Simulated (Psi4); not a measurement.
Interaction calculation of Na2SiH3F (part 1 of 2)

System: Na2SiH3F, SMILES F[SiH3].[Na][Na].
Method: B3LYP/def2-SVP, RKS, dispersion D3M(BJ) (Psi4 1.11).

The geometry comes from this level: GFN2-xTB.

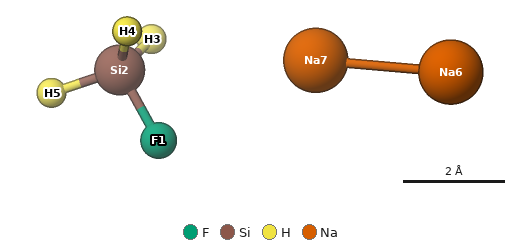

Figure 1. The structure (ball-and-stick view, seen at a tilt; atoms are numbered from 1 in the order of the input). Sticks mark near contacts.

### Key numbers

| quantity | value |
| --- | --- |
| outcome | converged |
| basis functions | 77 |
| hardware | 1 thread of AMD EPYC (Zen 3), 192 GiB of memory available, shared host |
| wall time | 13 s |
| peak memory | 0.51 GiB |

### Input (job.in)
```
memory 1.6 GB

molecule {
  0 1
  F     -1.215210     0.120100     0.850910
  Si    -0.140190     1.302290     0.569510
  H     -0.160060     1.539280    -0.862290
  H      1.135530     0.812920     1.061340
  H     -0.694570     2.392830     1.352730
  --
  0 1
  Na     0.691920    -4.781570    -2.201840
  Na     0.528310    -2.222340    -1.173480
  units angstrom
  symmetry c1
  no_reorient
  no_com
}

set globals {
  basis def2-SVP
  reference rks
}

E, wfn = energy("b3lyp-d3mbj", bsse_type='nocp', return_wfn=True)
```

Launched with:
```bash
psi4 -n 1 job.in job.out
```

### The program's output
```
Psi4 1.11 release

  //>>>>>>>>>>>>>>>>>>>>>>>>>>>>>>>>>>>//
  //   ManyBody Setup: N-Body Levels 2 //
  //<<<<<<<<<<<<<<<<<<<<<<<<<<<<<<<<<<<//

    Model chemistry "(auto)" (§A):          3
        Number of 1-body computations:      2 (nocp: 2, cp: 0, vmfc_compute: 0)
        Number of 2-body computations:      1 (nocp: 1, cp: 0, vmfc_compute: 0)

    -----------------------------------------------------------------------
                               Psi4 1.11 release

    h
    h
    h

    -----------------------------------------------------------------------

    Memory:     1.5 GiB
    Threads:    1
                ecpint, einsums, f̶o̶r̶t̶e̶, gauxc, gcp, g̶d̶m̶a̶, geometric, g̶p̶u̶_̶d̶f̶c̶c̶,
                i̶n̶t̶e̶g̶r̶a̶t̶o̶r̶x̶x̶, i̶p̶i̶, libefp, m̶d̶i̶, m̶p̶2̶d̶, m̶r̶c̶c̶, ooo,
                o̶p̶e̶n̶f̶e̶r̶m̶i̶o̶n̶p̶s̶i̶4̶, pcmsolver, p̶s̶i̶4̶f̶o̶c̶k̶c̶i̶, p̶s̶i̶x̶a̶s̶,
                p̶y̶e̶i̶n̶s̶u̶m̶s̶, r̶e̶s̶p̶, s̶i̶m̶i̶n̶t̶, s̶n̶s̶m̶p̶2̶,
                v̶2̶r̶d̶m̶_̶c̶a̶s̶s̶c̶f̶

   => Loading Basis Set <=

    Name: DEF2-SVP
    Role: ORBITAL
    Keyword: BASIS

   => B3LYP-D3M(BJ): Empirical Dispersion <=

        s6 =       1.000000
        s8 =       1.466677
        a1 =       0.278672
        a2 =       4.606311

         ---------------------------------------------------------
                                   SCF
                              RKS Reference
                        1 Threads,   1525 MiB Core
         ---------------------------------------------------------

  ==> Geometry <==

    Molecular point group: c1
    Full point group: C1

    Geometry (in Bohr), charge = 0, multiplicity = 1:

       Center              X                  Y                   Z               Mass
    ------------   -----------------  -----------------  -----------------  -----------------
         F           -2.296414084918     0.226956107667     1.607986857413    18.998403162730
         SI          -0.264920705528     2.460971435923     1.076217925709    27.976926534650
         H           -0.302469563641     2.908817630395    -1.629491940721     1.007825032230
         H            2.145840707241     1.536196161907     2.005641925993     1.007825032230
         H           -1.312547074959     4.521793364779     2.556289221691     1.007825032230

  Running in c1 symmetry.

  Rotational constants: A =      0.48261  B =      0.20667  C =      0.15249 [cm^-1]
  Rotational constants: A =  14468.32242  B =   6195.79729  C =   4571.68407 [MHz]
  Nuclear repulsion =   62.921425848281913

  Charge       = 0
  Multiplicity = 1
  Electrons    = 26
  Nalpha       = 13
  Nbeta        = 13

  ==> Algorithm <==

  SCF Algorithm Type is DF.
  DIIS enabled.
  MOM disabled.
  Fractional occupation disabled.
  Guess Type is SAD.
  Energy threshold   = 1.00e-06
  Density threshold  = 1.00e-06
  Integral threshold = 1.00e-12

  ==> Primary Basis <==

  Basis Set: DEF2-SVP
    Blend: DEF2-SVP
    Number of shells: 23
    Number of basis functions: 47
    Number of Cartesian functions: 49
    Spherical Harmonics?: true
    Max angular momentum: 2

  ==> DFT Potential <==

   => LibXC <=

    Version 7.1.2

   => Composite Functional: B3LYP-D3MBJ2B <=

    B3LYP-d3mbj2b Hyb-GGA Exchange-Correlation Functional

    Deriv               =              1
    GGA                 =           TRUE
    Meta                =          FALSE

    Exchange Hybrid     =           TRUE
    MP2 Hybrid          =          FALSE

   => Exchange Functionals <=

    0.0800   Slater exchange
    0.7200         Becke 88

   => Exact (HF) Exchange <=

    0.2000               HF

   => Correlation Functionals <=

    0.1900   Vosko, Wilk & Nusair (VWN5_RPA)
    0.8100   Lee, Yang & Parr

   => LibXC Density Thresholds  <==

    XC_HYB_GGA_XC_B3LYP:  1.00E-15

   => Molecular Quadrature <=

    Radial Scheme          =       TREUTLER
    Pruning Scheme         =           NONE
    Nuclear Scheme         =       TREUTLER

    Blocking Scheme        =         OCTREE
    BS radius alpha        =              1
    Pruning alpha          =              1
    Radial Points          =             75
    Spherical Points       =            302
    Total Points           =         109080
    Total Blocks           =            865
    Max Points             =            256
    Max Functions          =             47
    Weights Tolerance      =       1.00E-15

   => Loading Basis Set <=

    Name: (DEF2-SVP AUX)
    Role: JKFIT
    Keyword: DF_BASIS_SCF

  ==> Integral Setup <==

  DFHelper Memory: AOs need 0.005 GiB; user supplied 0.982 GiB.
  SCF_SUBTYPE=INCORE selected. In-core MEM_DF algorithm will be used.
  Using in-core AOs.

  ==> MemDFJK: Density-Fitted J/K Matrices <==

    J tasked:                   Yes
    K tasked:                   Yes
    wK tasked:                   No
    Memory [MiB]:              1005
    Algorithm:                 Core
    Schwarz Cutoff:           1E-12
    Mask sparsity (%):       0.0905
    Fitting Condition:        1E-10

   => Auxiliary Basis Set <=

  Basis Set: (DEF2-SVP AUX)
    Blend: DEF2-UNIVERSAL-JKFIT
    Number of shells: 81
    Number of basis functions: 259
    Number of Cartesian functions: 308
    Spherical Harmonics?: true
    Max angular momentum: 4

  Cached 100.0% of DFT collocation blocks in 0.135 [GiB].

  Minimum eigenvalue in the overlap matrix is 1.8788618165E-02.
  Reciprocal condition number of the overlap matrix is 4.6798357187E-03.
    Using symmetric orthogonalization.

  ==> Pre-Iterations <==

  SCF Guess: Superposition of Atomic Densities via on-the-fly atomic UHF (no occupation information).

   -------------------------
    Irrep   Nso     Nmo
   -------------------------
     A         47      47
   -------------------------
    Total      47      47
   -------------------------

  ==> Iterations <==

                           Total Energy        Delta E     RMS |[F,P]|

   @DF-RKS iter SAD:  -390.62734979235734   -3.90627e+02   0.00000e+00
   @DF-RKS iter   1:  -390.97834838366617   -3.50999e-01   7.92436e-03 ADIIS/DIIS
   @DF-RKS iter   2:  -390.93375028431370    4.45981e-02   1.17497e-02 ADIIS/DIIS
   @DF-RKS iter   3:  -391.02956721647240   -9.58169e-02   8.64564e-04 ADIIS/DIIS
   @DF-RKS iter   4:  -391.03048059263892   -9.13376e-04   1.33218e-04 ADIIS/DIIS
   @DF-RKS iter   5:  -391.03050200589155   -2.14133e-05   1.75213e-05 DIIS
   @DF-RKS iter   6:  -391.03050229683168   -2.90940e-07   1.09318e-06 DIIS
   @DF-RKS iter   7:  -391.03050229877948   -1.94780e-09   2.15118e-07 DIIS
  Energy and wave function converged.

  ==> Post-Iterations <==

   Electrons on quadrature grid:
      Ntotal   =   25.9999907776 ; deviation = -9.222e-06

    Orbital Energies [Eh]
    ---------------------

    Doubly Occupied:

       1A    -66.150972     2A    -24.657326     3A     -5.319316
       4A     -3.683616     5A     -3.679657     6A     -3.679585
       7A     -1.143114     8A     -0.562410     9A     -0.441789
      10A     -0.434004    11A     -0.433387    12A     -0.350444
      13A     -0.346717

    Virtual:

      14A     -0.000867    15A      0.072382    16A      0.077112
      17A      0.097902    18A      0.186579    19A      0.290779
      20A      0.291771    21A      0.437819    22A      0.447578
      23A      0.454232    24A      0.506811    25A      0.507425
      26A      0.552087    27A      0.845696    28A      0.887197
      29A      0.888348    30A      1.246403    31A      1.253637
      32A      1.262914    33A      1.346675    34A      1.488960
      35A      1.547459    36A      1.560765    37A      1.729024
      38A      1.729625    39A      1.771908    40A      1.993515
      41A      2.203390    42A      2.206551    43A      3.095886
      44A      3.096355    45A      3.174964    46A      3.181049
      47A      3.529101

    Final Occupation by Irrep:
              A
    DOCC [    13 ]
    NA   [    13 ]
    NB   [    13 ]

  @DF-RKS Final Energy:  -391.03050229877948

   => Energetics <=

    Nuclear Repulsion Energy =             62.9214258482819133
    One-Electron Energy =                -667.3675374513910583
    Two-Electron Energy =                 239.6929411605642031
    DFT Exchange-Correlation Energy =     -26.2727337284470082
    Empirical Dispersion Energy =          -0.0045981277876149
    VV10 Nonlocal Energy =                  0.0000000000000000
    Total Energy =                       -391.0305022987795383

Computation Completed

Properties will be evaluated at   0.000000,   0.000000,   0.000000 [a0]

Properties computed using the SCF density matrix

 Multipole Moments:

 ------------------------------------------------------------------------------------
     Multipole            Electronic (a.u.)      Nuclear  (a.u.)        Total (a.u.)
 ------------------------------------------------------------------------------------

 L = 1.  Multiply by 2.5417464519 to convert [e a0] to [Debye]
 Dipole X            :         24.3143083          -23.8457926            0.4685157
 Dipole Y            :        -44.9883813           45.4630122            0.4746309
 Dipole Z            :        -32.6104358           32.4713719           -0.1390640
 Magnitude           :                                                    0.6812637

 ------------------------------------------------------------------------------------

	total time  =          3 seconds =       0.05 minutes

    Psi4 run time: 0:00:03.46

    -----------------------------------------------------------------------
                               Psi4 1.11 release

    h
    h
    h

    -----------------------------------------------------------------------

    Memory:     1.5 GiB
    Threads:    1
                ecpint, einsums, f̶o̶r̶t̶e̶, gauxc, gcp, g̶d̶m̶a̶, geometric, g̶p̶u̶_̶d̶f̶c̶c̶,
                i̶n̶t̶e̶g̶r̶a̶t̶o̶r̶x̶x̶, i̶p̶i̶, libefp, m̶d̶i̶, m̶p̶2̶d̶, m̶r̶c̶c̶, ooo,
                o̶p̶e̶n̶f̶e̶r̶m̶i̶o̶n̶p̶s̶i̶4̶, pcmsolver, p̶s̶i̶4̶f̶o̶c̶k̶c̶i̶, p̶s̶i̶x̶a̶s̶,
                p̶y̶e̶i̶n̶s̶u̶m̶s̶, r̶e̶s̶p̶, s̶i̶m̶i̶n̶t̶, s̶n̶s̶m̶p̶2̶,
                v̶2̶r̶d̶m̶_̶c̶a̶s̶s̶c̶f̶

  ==> Geometry <==

    Molecular point group: c1
    Full point group: C1

    Geometry (in Bohr), charge = 0, multiplicity = 1:

       Center              X                  Y                   Z               Mass
    ------------   -----------------  -----------------  -----------------  -----------------
         NA           1.307539300727    -9.035857749705    -4.160874572078    22.989769282000
         NA           0.998361209341    -4.199613957650    -2.217555813702    22.989769282000

  Running in c1 symmetry.

  Rotational constants: A =     15.76500  B =      0.02111  C =      0.02108 [cm^-1]
  Rotational constants: A = 472622.82234  B =    632.80347  C =    631.95733 [MHz]
  Nuclear repulsion =   23.174577607186816

  Charge       = 0
  Multiplicity = 1
  Electrons    = 22
  Nalpha       = 11
  Nbeta        = 11

  ==> Primary Basis <==
```
